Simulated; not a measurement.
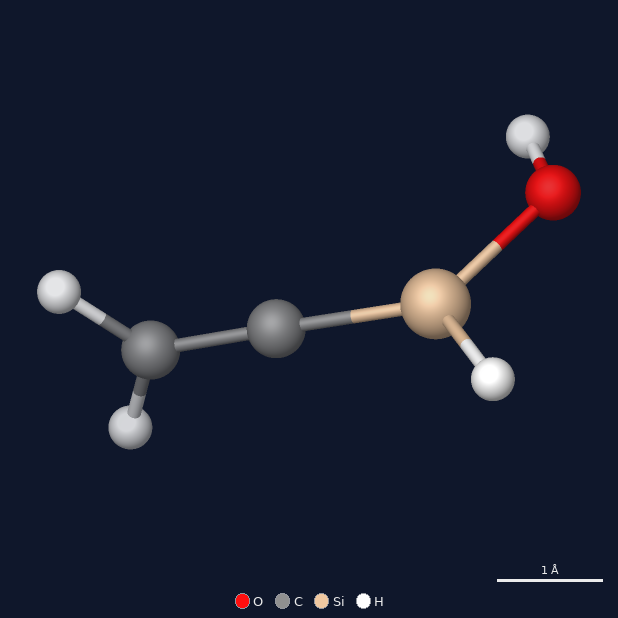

The computed structure is the end point of a PBE0-D4/def2-TZVP optimisation. No frequency run is at hand to confirm it as a minimum.

Identify the structure.

It has 8 atoms: 2 carbon, 4 hydrogen, 1 oxygen and 1 silicon (C2H4OSi). The point group is Cs. Coordination: 1 O bent; 1 C linear; 1 C trigonal planar; 1 Si trigonal planar.

Time and hardware: the PBE0-D4/def2-TZVP run behind this (8 atoms in its input) took 24 s on 2 threads of Arm Neoverse V2. The host was shared, and the program was a development build.
